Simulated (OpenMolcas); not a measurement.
**doublet AlH3O+ at 3 levels**

We compute a comparison of 3 runs (UHF/STO-3G, UM06-2X/STO-3G, UPBE0/STO-3G) of doublet AlH3O+. 

The calculation is run with OpenMolcas 26.06.

1 further run of the same task is left out (set aside as unsound or not needed).

## (1) Starting point

AlH3O+: 5 atoms, total charge +1, spin state doublet. As SMILES of the parent species, `[OH][AlH2]`. The shape comes from GFN2-xTB, which is rough for such elements, and wasn't checked as a minimum. That shape belongs to the parent species and isn't relaxed for this state.

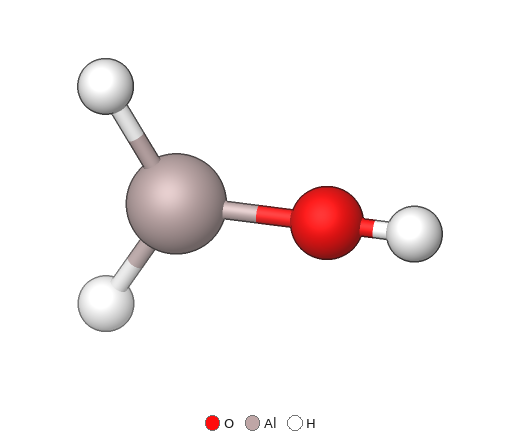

The structure, seen from a chosen angle (oxygen red, aluminium light grey, hydrogen white).

## (2) The energy at UHF/STO-3G (run 1)

geom.xyz

```xyz
5

O      0.466850    -0.840530     0.530140
Al    -0.229260     0.411010    -0.259630
H      0.871080    -1.565960     0.987920
H     -1.146160     0.148040    -1.457320
H      0.037500     1.847440     0.198890
```

mol.input

```
* AlH3O Hartree-Fock
&gateway
baslib=$CurrDir
coord=geom.xyz
basis=STO-3G
group=NoSym
&seward
&scf
uhf
charge=1
spin=2
thresholds=1e-10 1e-07 1e-07 1e-05
prorbitals=1 1
```

The basis set STO-3G is read from a file made from the Basis Set Exchange's data (not shown).

Launch:

```sh
export MOLCAS_MEM=1860
pymolcas mol.input > mol.log
```

Output:

```text
--- Start Module: gateway ---
[...]
--- Stop Module: gateway /rc=_RC_ALL_IS_WELL_ ---
--- Start Module: seward ---
[...]
      Basis functions           17
--- Stop Module: seward /rc=_RC_ALL_IS_WELL_ ---
--- Start Module: scf ---
[...]
       Convergence after  20 Iterations
[...]
::    Total SCF energy                               -314.3834016652
[...]
      Total spin, S                                     0.5031830353
[...]
      Total electronic charge=   23.000000
      Total            charge=    1.000000
[...]
      Dipole Moment (debye):
      Origin of the operator (angstrom)=    0.0227   -0.0418    0.0261
                   X=  1.5397E+00               Y= -2.7741E+00               Z=  1.7475E+00           Total=  3.6221E+00
      Center of Charge (angstrom)
[...]
--- Stop Module: scf /rc=_RC_ALL_IS_WELL_ ---
[...]
```

It took 1.9 s on 1 thread of Arm Neoverse V1, shared host; peak memory 0.37 GiB.

## (3) The energy at UM06-2X/STO-3G (run 2)

geom.xyz is that of step 2.

mol.input

```
&GATEWAY
 BASLIB = $CurrDir
 COORD = geom.xyz
 BASIS = STO-3G
 GROUP = NoSym

&SEWARD
 GRIDINPUT
 Grid=UltraFine
 End of Grid

&SCF
 UHF
 CHARGE = 1
 SPIN = 2
 KSDFT = M062X
 THRESHOLDS = 1e-10 1e-07 1e-07 1e-05
 PRORBITALS = 1 1
```

The basis set STO-3G is read from a file made from the Basis Set Exchange's data (not shown).

Launch:

```sh
export MOLCAS_MEM=1860
pymolcas mol.input > mol.log
```

Output:

```text
--- Start Module: gateway ---
[...]
--- Stop Module: gateway /rc=_RC_ALL_IS_WELL_ ---
--- Start Module: seward ---
[...]
      Basis functions           17
--- Stop Module: seward /rc=_RC_ALL_IS_WELL_ ---
--- Start Module: scf ---
[...]
       Convergence after  18 Iterations
[...]
::    Total KS-DFT energy                            -315.2004452965
[...]
      Total spin, S                                     0.5050090840
[...]
      Total electronic charge=   23.000000
      Total            charge=    1.000000
[...]
      Dipole Moment (debye):
      Origin of the operator (angstrom)=    0.0227   -0.0418    0.0261
                   X=  6.5924E-01               Y= -1.1863E+00               Z=  7.4806E-01           Total=  1.5497E+00
      Center of Charge (angstrom)
[...]
--- Stop Module: scf /rc=_RC_ALL_IS_WELL_ ---
[...]
```

Run time: 11 s. Hardware: 1 thread of Arm Neoverse V1, shared host; peak memory 0.37 GiB.

## (4) The energy at UPBE0/STO-3G (run 3)

geom.xyz is that of step 3.

mol.input

```
&gateway
 baslib=$CurrDir
 coord=geom.xyz
 basis=STO-3G
 group=NoSym

&seward
 gridinput
 Grid=UltraFine
 End of Grid

&scf
 uhf
 charge=1
 spin=2
 ksdft=PBE0
 thresholds=1e-10 1e-07 1e-07 1e-05
 prorbitals=1 1
```

The basis set STO-3G is read from a file made from the Basis Set Exchange's data (not shown).

Launch:

```sh
export MOLCAS_MEM=1860
pymolcas mol.input > mol.log
```

Output:

```text
--- Start Module: gateway ---
[...]
--- Stop Module: gateway /rc=_RC_ALL_IS_WELL_ ---
--- Start Module: seward ---
[...]
      Basis functions           17
--- Stop Module: seward /rc=_RC_ALL_IS_WELL_ ---
--- Start Module: scf ---
[...]
       Convergence after  18 Iterations
[...]
::    Total KS-DFT energy                            -315.0185282969
[...]
      Total spin, S                                     0.5036733235
[...]
      Total electronic charge=   23.000000
      Total            charge=    1.000000
[...]
      Dipole Moment (debye):
      Origin of the operator (angstrom)=    0.0227   -0.0418    0.0261
                   X=  5.8634E-01               Y= -1.0553E+00               Z=  6.6536E-01           Total=  1.3785E+00
      Center of Charge (angstrom)
[...]
--- Stop Module: scf /rc=_RC_ALL_IS_WELL_ ---
[...]
```

It took 7.8 s on 1 thread of Arm Neoverse V1, shared host; peak memory 0.37 GiB.

## (5) The series

```tsv
run	level	integration grid	energy (Eh)	HOMO energy (eV)	LUMO energy (eV)	⟨S²⟩	wall time
1	UHF/STO-3G	–	-314.383402	-15.79	-3.11	0.756	1.9 s
2	UM06-2X/STO-3G	UltraFine	-315.200445	-14.70	-9.18	0.760	11 s
3	UPBE0/STO-3G	UltraFine	-315.018528	-13.71	-10.03	0.757	7.8 s
```

## (6) Outcome

| quantity | value |
| --- | --- |
| run 3: total energy | -315.01853 Eh |
| run 3: HOMO energy (highest over α and β) | -13.71 eV |
| run 3: LUMO energy (lowest over α and β) | -10.03 eV |
| run 3: ⟨S²⟩ | 0.757 |

What this shows: Totals of different functionals can't be ranked against each other. In runs 1, 2, 3 the basis is minimal, so the values are rough. All runs together took 20 s, the longest 11 s.
